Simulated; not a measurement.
# ZrB2/SiC/HfB2: conductance for both polarities, part 3 of 7

Aim: does the conductance of ZrB2/SiC/HfB2 change when the barrier's polarity is reversed? The lower electrode is ZrB2 AlB2(0001), the upper one HfB2 AlB2(0001); the barrier is SiC wurtzite(0001) (whole bilayers). In the first transport cell, after relaxation, the nearest pair of electrode and barrier is Zr–C at 2.22 Å, along the normal, at the lower face and Hf–Si at 2.89 Å, along the normal, at the upper one. All share a net of side 3.09 Å, which strains the lower electrode by -2.8 %, the upper one by -1.9 % and the barrier by +0.0 %, against typed lattice constants near PBE's. The first steps treat the bulk electrodes alone.

PBE DFT, plane waves, PAW files (the session's first sound run).

So far: Set-up; Layer spacing of the electrode, electrode ZrB2 AlB2(0001); The strained electrode, electrode HfB2 AlB2(0001); Relaxation, box 40.4 Å, polarity C face on the lower electrode.

## 4. Relaxation, box 40.4 Å, polarity C face on the lower electrode (continued)

The steps of the relaxation:

| step | energy less that of the first step (eV) | largest force component (eV/Å) |
| --- | --- | --- |
| 1 | 0.0000 | 1.1493 |
| 2 | -0.4172 | 0.7848 |
| 3 | -0.4836 | 0.4067 |
| 4 | -0.5070 | 0.1428 |
| 5 | -0.5083 | 0.0264 |
| 6 | -0.5083 | 0.0264 |

Forces are held to the 6 operations that the run works with; a distortion that breaks them can't arise in this run.

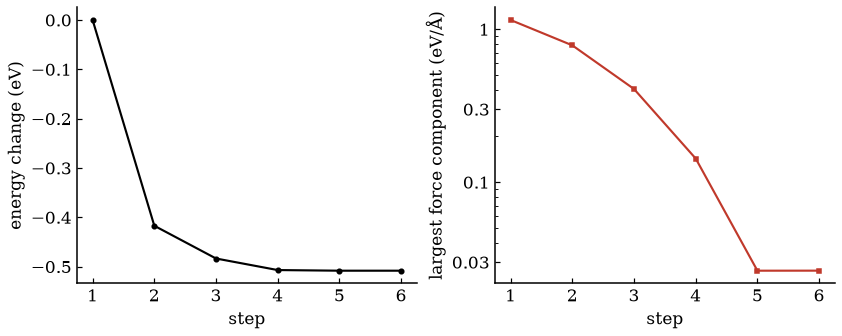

Energy and largest force along the relaxation.

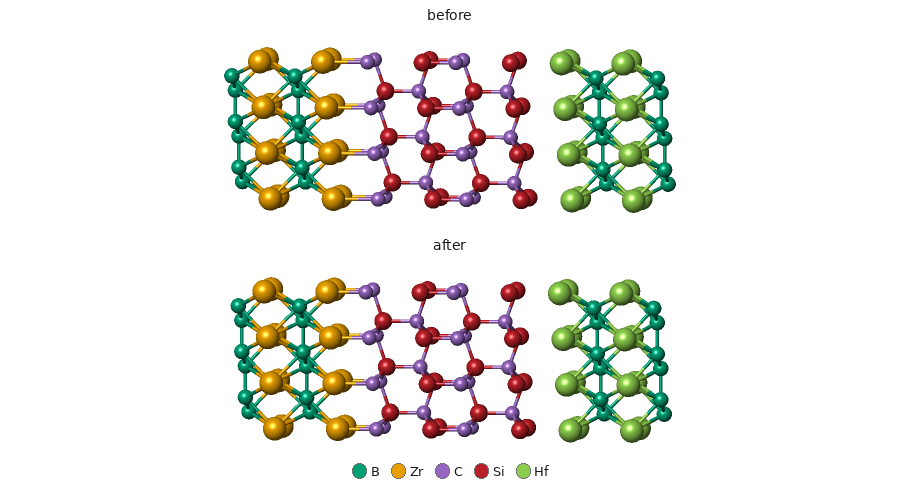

Before and after, at one scale. Bonds to atoms that aren't drawn are left out.

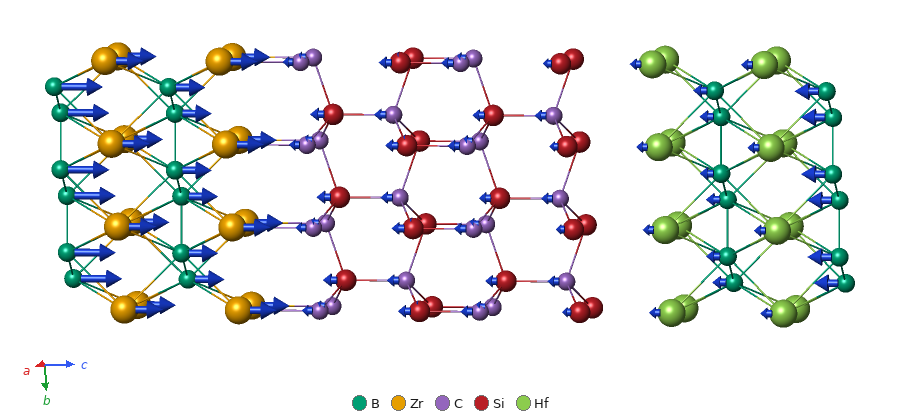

Displacements in the relaxation, exaggerated; the longest in the cell stands for 0.37 Å. Bonds to atoms that aren't drawn are left out. 1×3×1 cells are drawn. Some periodic images of atoms are drawn too.

The atoms that moved most (Å):

| atom | dx | dy | dz | length |
| --- | --- | --- | --- | --- |
| B2 | 0.000 | 0.000 | 0.372 | 0.372 |
| B1 | 0.000 | 0.000 | 0.372 | 0.372 |
| B5 | 0.000 | 0.000 | 0.263 | 0.263 |
| B4 | 0.000 | 0.000 | 0.263 | 0.263 |
| Zr3 | 0.000 | 0.000 | 0.247 | 0.247 |
| Zr6 | 0.000 | 0.000 | 0.242 | 0.242 |
| B19 | 0.000 | 0.000 | -0.220 | 0.220 |
| B20 | 0.000 | 0.000 | -0.220 | 0.220 |

Numbers from this step:

* free energy: -44610.1491 eV
* Fermi energy: 6.441 eV
* work function, upper face: 6.059 eV
* work function, lower face: 5.977 eV
* dipole moment: -0.003745 e·Å
* dipole field: -0.002027 V/Å

The largest force component on a free atom ends at 0.026 eV/Å. The work functions of the outer faces are 5.98 and 6.06 eV.

## 5. Transmission over a wide range of energy, polarity C face on the lower electrode, gap between the electrodes 13.36 Å

This step: PBE DFT, plane waves, PAW files; ballistic transmission by layer matching between semi-infinite leads.

System of this step: ZrB2/SiC/HfB2. The cell holds 52 atoms: 8 Zr, 28 B, 4 C, 4 Si and 8 Hf. Cell: a = 3.090 Å, b = 3.090 Å, c = 77.134 Å, α = 90.0°, β = 90.0°, γ = 120.0°. Regions: left electrode, 22 atoms (8 Zr and 14 B); barrier, 8 atoms (4 C and 4 Si); right electrode, 22 atoms (8 Hf and 14 B). Vacuum lies along c.

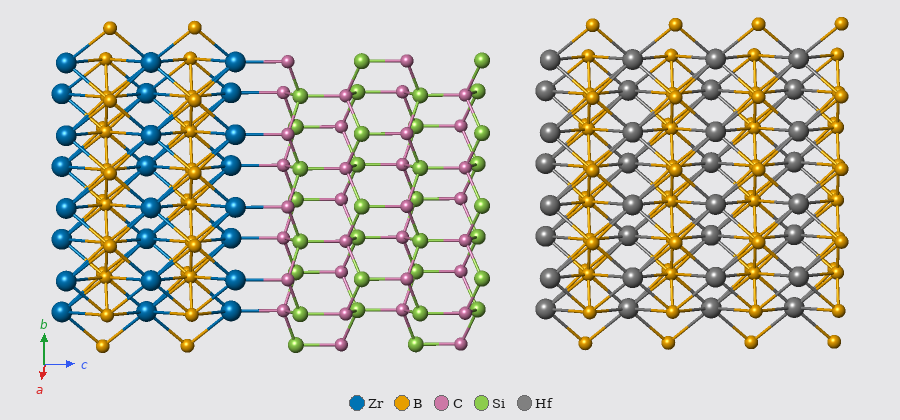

The cell of this step (zirconium blue, boron orange, carbon pink, silicon green, hafnium grey). Drawn is a stretch of 33 Å of the 63 Å that the atoms span along c, seen along the normal of the bc plane, with neighbouring cells across it.

The relaxed core is set between ideal electrode layers (this cell holds 8 atomic planes between the electrodes; where that differs from the relaxed slab, whole periods were copied in or cut out without a new relaxation), which the solver continues as semi-infinite leads. A wide energy window on a coarse mesh (12×12) shows where the Fermi level lies against the barrier's bands; the projected density of states shows how far the metals' states reach in.

The input, input.yaml:

```yaml
crystal:
  lattice:
    - [3.09, 0.0, 0.0]
    - [-1.545, 2.6760184977, 0.0]
    - [0.0, 0.0, 77.1339725201]
  atoms:
    - { symbol: Zr, position: [0.0, 0.0, 0.0907511926] }
    - { symbol: B, position: [0.33333333, 0.66666667, 0.114048575] }
    - { symbol: B, position: [0.66666667, 0.33333333, 0.114048575] }
    - { symbol: Zr, position: [0.0, 0.0, 0.1373459573] }
    - { symbol: B, position: [0.33333333, 0.66666667, 0.1606433397] }
    - { symbol: B, position: [0.66666667, 0.33333333, 0.1606433397] }
    - { symbol: Zr, position: [0.0, 0.0, 0.183940722] }
    - { symbol: B, position: [0.33333333, 0.66666667, 0.2072381044] }
    - { symbol: B, position: [0.66666667, 0.33333333, 0.2072381044] }
    - { symbol: Zr, position: [0.0, 0.0, 0.2305354867] }
    - { symbol: B, position: [0.33333333, 0.66666667, 0.253832869] }
    - { symbol: B, position: [0.66666667, 0.33333333, 0.253832869] }
    - { symbol: Zr, position: [0.0, 0.0, 0.2771302514] }
    - { symbol: B, position: [0.33333333, 0.66666667, 0.3004276337] }
    - { symbol: B, position: [0.66666667, 0.33333333, 0.3004276337] }
    - { symbol: Zr, position: [0.0, 0.0, 0.3237250161] }
    - { symbol: B, position: [0.33333333, 0.66666667, 0.3470223984] }
    - { symbol: B, position: [0.66666667, 0.33333333, 0.3470223984] }
    - { symbol: Zr, position: [0.0, 0.0, 0.3703197807] }
    - { symbol: B, position: [0.33333333, 0.66666667, 0.3936171631] }
    - { symbol: B, position: [0.66666667, 0.33333333, 0.3936171631] }
    - { symbol: Zr, position: [0.0, 0.0, 0.4168105246] }
    - { symbol: C, position: [0.0, 0.0, 0.445616004] }
    - { symbol: Si, position: [0.33333333, 0.66666667, 0.453281075] }
    - { symbol: C, position: [0.33333333, 0.66666667, 0.4783086207] }
    - { symbol: Si, position: [0.0, 0.0, 0.4863078096] }
    - { symbol: C, position: [0.0, 0.0, 0.5111533129] }
    - { symbol: Si, position: [0.33333333, 0.66666667, 0.519269345] }
    - { symbol: C, position: [0.33333333, 0.66666667, 0.544084682] }
    - { symbol: Si, position: [0.0, 0.0, 0.5525131488] }
    - { symbol: Hf, position: [0.0, 0.0, 0.589951362] }
    - { symbol: B, position: [0.33333333, 0.66666667, 0.6125546599] }
    - { symbol: B, position: [0.66666667, 0.33333333, 0.6125546599] }
    - { symbol: Hf, position: [0.0, 0.0, 0.6353772866] }
    - { symbol: B, position: [0.33333333, 0.66666667, 0.6581999133] }
    - { symbol: B, position: [0.66666667, 0.33333333, 0.6581999133] }
    - { symbol: Hf, position: [0.0, 0.0, 0.6810225401] }
    - { symbol: B, position: [0.33333333, 0.66666667, 0.7038451668] }
    - { symbol: B, position: [0.66666667, 0.33333333, 0.7038451668] }
    - { symbol: Hf, position: [0.0, 0.0, 0.7266677935] }
    - { symbol: B, position: [0.33333333, 0.66666667, 0.7494904202] }
    - { symbol: B, position: [0.66666667, 0.33333333, 0.7494904202] }
    - { symbol: Hf, position: [0.0, 0.0, 0.772313047] }
    - { symbol: B, position: [0.33333333, 0.66666667, 0.7951356737] }
    - { symbol: B, position: [0.66666667, 0.33333333, 0.7951356737] }
    - { symbol: Hf, position: [0.0, 0.0, 0.8179583004] }
    - { symbol: B, position: [0.33333333, 0.66666667, 0.8407809272] }
    - { symbol: B, position: [0.66666667, 0.33333333, 0.8407809272] }
    - { symbol: Hf, position: [0.0, 0.0, 0.8636035539] }
    - { symbol: B, position: [0.33333333, 0.66666667, 0.8864261806] }
    - { symbol: B, position: [0.66666667, 0.33333333, 0.8864261806] }
    - { symbol: Hf, position: [0.0, 0.0, 0.9092488074] }
kpoints:
  mp_grid: { grid: [12, 12, 1] }
scf:
  occupations: { method: fermi_dirac, width: 0.1 }
  max_iter: 150
hamiltonian:
  xc: pbe
output:
  transmission:
    kmesh: [12, 12]
    e_range: [-3, 3]
    de: 0.1
    leads: [[9, 12], [40, 43]]
  dos: { projected: true, e_range: [-6, 5], de: 0.05 }
  write_potential: true
  write_density: true
  volumetric_format: npy
  elf: true
```

The run is started by

```
> dft run input.yaml --threads 4 --pin off --max-ram 10240MiB --backend cpu --events-out ev --progress --plain --runs-dir out
```

Numbers of over 12 decimals in the logs are rounded to 6 here.

The program printed:

```text
[...]
Crystal: 52 atoms, lattice volume = 637.813 Å³
Basis set: ecut = 420 eV, 12389 PW (Γ)
Bands: 262, of which v1, the nominal top of the filled ones, is band 210 counted from 1 (209 counted from 0)
Symmetry: 6 space group operations
[...]
k-points: 19 of 144 (time reversal used)
[...]
SCF iter   1: F=—  HF=-167194.285289 eV  |F-HF|=—  |Δ(HF+E_count)|=         —  Δρ=8.53e-3  dr2=1.14e2  ethr=1.77e-3  ⟨swp⟩=7.3  Hψ=22841  notcnv=0  defer=294
[...]
SCF iter  12: F=-167193.731764 eV  HF=-167193.731764 eV  |F-HF|=2.95e-8  |Δ(HF+E_count)|=   2.12e-8  Δρ=1.11e-6  dr2=4.19e-8  ethr=2.38e-11  ⟨swp⟩=20.6  Hψ=20628  notcnv=0
SCF 1 converged in 12 iterations: F = -167193.731764 eV  dr2 = 4.19e-8
[...]
transmission: 146 of 1425 steps passed
transmission: 288 of 1425 steps passed
[...]
transmission: 1425 of 1425 steps passed
WARN: The output density's exchange-correlation potential varies sharply where the density is thin. Do not read a vacuum level from v_tot or v_xc, or from such a field of the output density. On a cell that repeats whose density bears no net charge and no dipole along the vacuum's axis use v_es (v_loc + v_h of the components); under efield.dipole_correction with no amplitude use v_es + v_field, which holds any externa [...]
SCF converged after 12 iterations
Free energy (F): -167193.731764 eV
[...]
Internal energy: -167193.437541 eV  (E = F + TS)
E sigma→0 (E₀):  -167193.584652 eV
Entropy (-TS):   -0.294222 eV (-5.658 meV/atom)
Fermi energy:    13.800369 eV
[...]
--- Band table (eV; the first three rows and the last of 19) ---
  k-point 0: bands = [... 206 lower, 14.5179, 14.5179, 14.6014, 14.6595, 14.6953, 14.6953, 14.7043, 14.7043, ... 48 higher]
  k-point 1: bands = [... 206 lower, 14.1925, 14.1976, 14.2643, 14.3650, 14.4265, 14.5605, 14.6768, 14.8540, ... 48 higher]
  k-point 2: bands = [... 206 lower, 13.2373, 13.2528, 13.4930, 13.5376, 13.6579, 14.2267, 14.5251, 14.6387, ... 48 higher]
  k-point 18: bands = [... 206 lower, 13.5023, 13.6784, 13.8847, 13.8847, 13.9402, 13.9808, 13.9808, 14.0464, ... 48 higher]
--- Transmission ---
  basis      : 73 plane waves across, 75 finite elements along
  points     : 19, standing for a mesh of 12 x 12
  energies   : 61 from -3.000000 to 3.000000 eV about the Fermi level, 0.100000 eV apart; the leads are filled to 0.000000 eV, and channels, transmission and decay are at 0.000000 eV
  crystal 0  : Zr1B2, at the sites [9, 12], period 3.5940 Å, over 26.36 Å; its Hamiltonian steps by up to 27.0 meV: too much for a lead, lay more layers or, if its atoms are ordered, name the step of that order
    offset         : up to 0.0000 Å between an atom of the period and one for which it stands
    channels       : 3.402778e-1 a spin
    conductance    : none, the energies end too early or step too widely for 300 K: set another output.transmission.e_range or a lower de, or, where they end at an eighth of basis.ecutwfc, a higher one
    slowest decay  : 0.1230 /Å at (0.1667, 0.0833)
  crystal 1  : Hf1B2, at the sites [40, 43], period 3.5208 Å, over 24.65 Å; its Hamiltonian steps by up to 60.7 meV: too much for a lead, lay more layers or, if its atoms are ordered, name the step of that order
[...]
channels       : 3.402778e-1 a spin
[...]
slowest decay  : 0.1042 /Å at (0.2500, 0.1667)
  junction   : crystal 0 to crystal 1, 19.78 to 57.99 Å
    transmission   : 8.621551e-4 a spin
[...]
```

The job ended after 6.6 min (4 threads of Arm Neoverse V1, shared host; peak memory 5.6 GiB).

Reading the cycles: dr2 is the Hartree energy of the density residual (eV), the measure of convergence; HF is the Harris–Foulkes estimate of the energy, which meets the free energy F at convergence.

This step gave:

```yaml
free_energy: -167193.7318 eV
fermi_energy: 13.80 eV
level_to_which_the_leads_are_filled: 0 eV from the Fermi level
transmission_at_the_fermi_level_a_spin_zone_mean: 8.62e-4
channels_of_the_lower_lead: 0.3403
channels_of_the_upper_lead: 0.3403
potential_step_in_the_lower_lead: 27 meV
potential_step_in_the_upper_lead: 60.7 meV
```

One spin. Table of transmission, zone mean by energy, zero at the Fermi level:

| energy (eV) | transmission, zone mean |
| --- | --- |
| -3.00 | 0.0403 |
| -2.60 | 0.0231 |
| -2.30 | 0.0609 |
| -2.10 | 0.0762 |
| -1.90 | 0.0248 |
| -1.70 | 0.0746 |
| -1.60 | 0.0408 |
| -1.40 | 0.0764 |
| -1.20 | 0.112 |
| -1.10 | 0.113 |
| -0.90 | 0.0788 |
| -0.50 | 0.0213 |
| -0.40 | 0.0439 |
| -0.20 | 0.00570 |
| 0.00 | 8.6e-4 |
| 0.20 | 3.3e-4 |
| 0.50 | 0.00101 |
| 0.90 | 0.00109 |
| 1.20 | 0.00223 |
| 1.60 | 4.4e-4 |
| 1.90 | 7.0e-4 |
| 2.30 | 0.00183 |
| 2.60 | 0.00718 |
| 3.00 | 0.0559 |

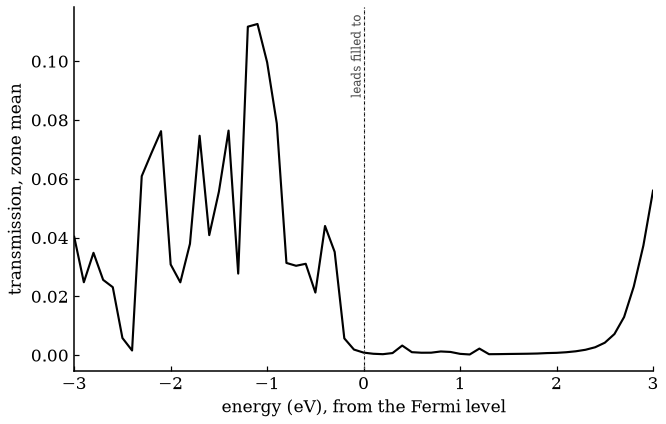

Transmission, zone mean, plotted against energy.

One spin. Open channels, zone mean against energy, zero at the Fermi level:

| energy (eV) | lower lead | upper lead |
| --- | --- | --- |
| -3.0000 | 0.653 | 0.528 |
| -2.8000 | 0.465 | 0.764 |
| -2.5000 | 0.653 | 0.729 |
| -2.3000 | 1.04 | 0.729 |
| -2.0000 | 0.917 | 0.979 |
| -1.8000 | 0.917 | 0.854 |
| -1.5000 | 0.729 | 0.521 |
| -1.3000 | 0.521 | 0.604 |
| -1.0000 | 0.646 | 0.632 |
| -0.8000 | 0.604 | 0.424 |
| -0.5000 | 0.215 | 0.215 |
| -0.3000 | 0.340 | 0.340 |
| 0.0000 | 0.340 | 0.340 |
| 0.2000 | 0.340 | 0.340 |
| 0.5000 | 0.549 | 0.549 |
| 0.7000 | 0.674 | 0.688 |
| 1.0000 | 0.993 | 0.938 |
| 1.2000 | 1.28 | 1.08 |
| 1.5000 | 1.36 | 1.37 |
| 1.7000 | 1.56 | 1.53 |
| 2.0000 | 1.56 | 1.64 |
| 2.2000 | 1.60 | 1.74 |
| 2.5000 | 1.76 | 1.62 |
| 2.7000 | 1.85 | 1.78 |
| 3.0000 | 1.68 | 1.97 |

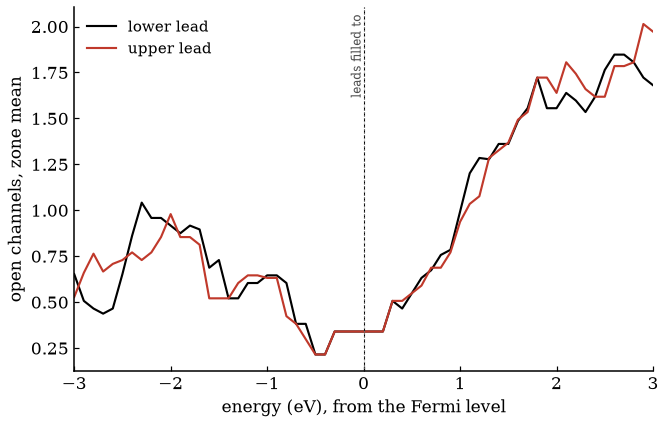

Open channels, zone mean, plotted against energy.

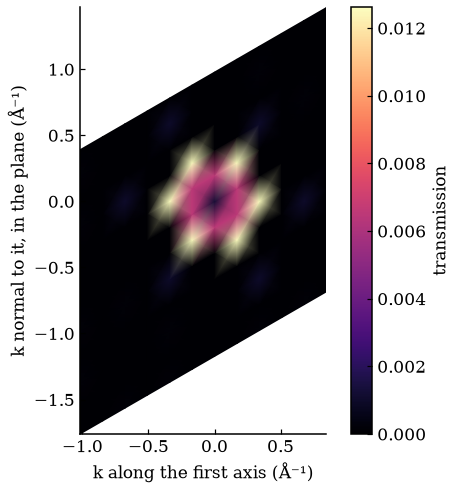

Transmission over k1 and k2. At 0.0000 eV from the Fermi level.

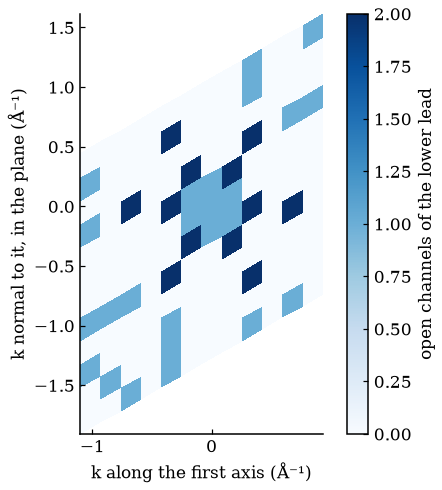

Open channels of the lower lead over k1 and k2. At 0.0000 eV from the Fermi level.

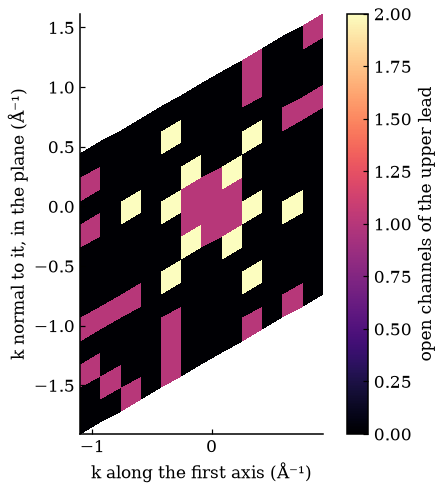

Open channels of the upper lead over k1 and k2. At 0.0000 eV from the Fermi level.

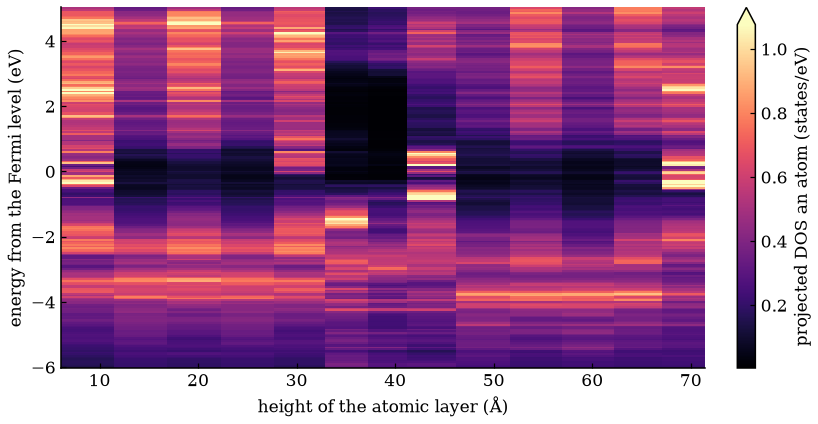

Projected DOS an atom over height of the atomic layer and energy from the Fermi level. Layers: Zr B2 Zr B2 Zr B2 Zr B2 Zr B2 Zr B2 Zr B2 Zr C Si C Si C Si C Si Hf B2 Hf B2 Hf B2 Hf B2 Hf B2 Hf B2 Hf B2 Hf; projections on atoms miss part of the total, and the computed bands can run out at the top of the range; a column is the mean of 3 neighbouring layers, the last of those left over.

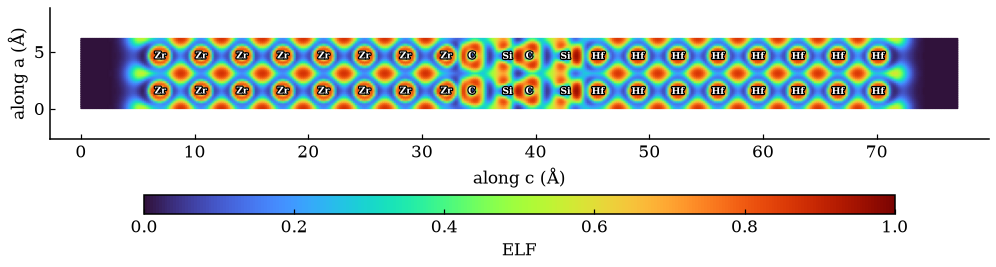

ELF in the ca plane at fractional y = 1.000, with atoms of Zr and C and Si and Hf within 0.2 Å of it. It is the smooth field of the valence electrons, not physical close to the nuclei. The map starts off the cell's origin, so that atoms lie inside it.

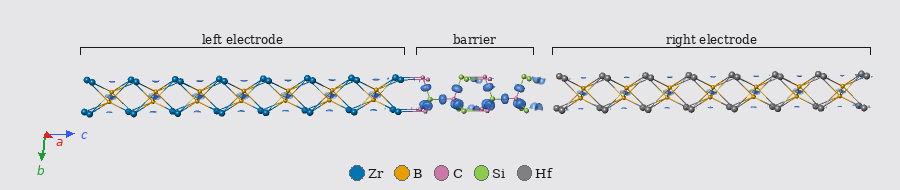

Surface of ELF = 0.85. Bonds to atoms that aren't drawn are left out.

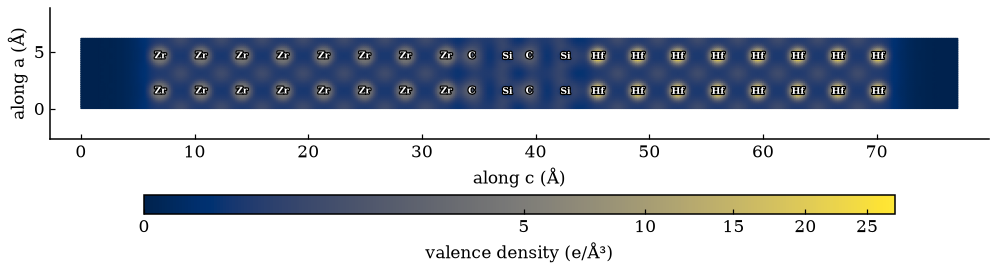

Valence density in the ca plane at fractional y = 1.000, with atoms of Zr and C and Si and Hf within 0.2 Å of it. It is the smooth field of the valence electrons, not physical close to the nuclei. The map starts off the cell's origin, so that atoms lie inside it. The colour scale is stretched toward low values.

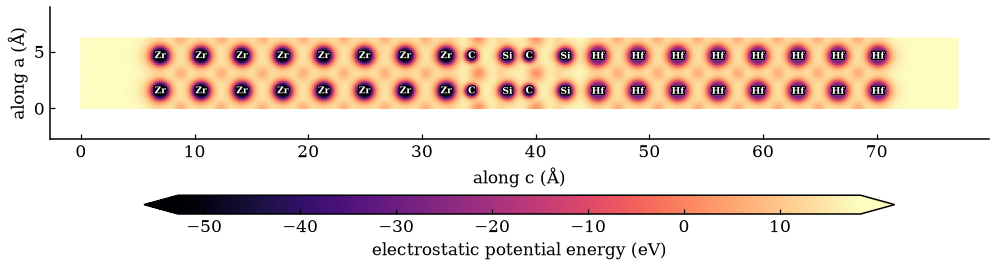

Electrostatic potential energy in the ca plane at fractional y = 1.000, with atoms of Zr and C and Si and Hf within 0.2 Å of it. With pseudopotentials it is smooth inside the atoms' cores, unlike the true potential. The map starts off the cell's origin, so that atoms lie inside it.

At the Fermi level the transmission is 8.6e-4, as a zone mean for one spin on this coarse mesh. At the Fermi level the layers of this cell's barrier hold from 0.017 to 0.28 states an eV and atom. In the worse lead the potential repeats within 61 meV, which the program flags as too much for a lead, so G carries that doubt.

[end of part 3 of 7]

[Logs are printed without paths, hosts, clocks, repeated set-up lines and the standing remarks that a program may print on its own settings, such as how far it seeks lower states.]

[Hosts, paths, dates, database ids (printed as entryN), source tags and the programs' standing remarks are cut or masked in the printed files.]
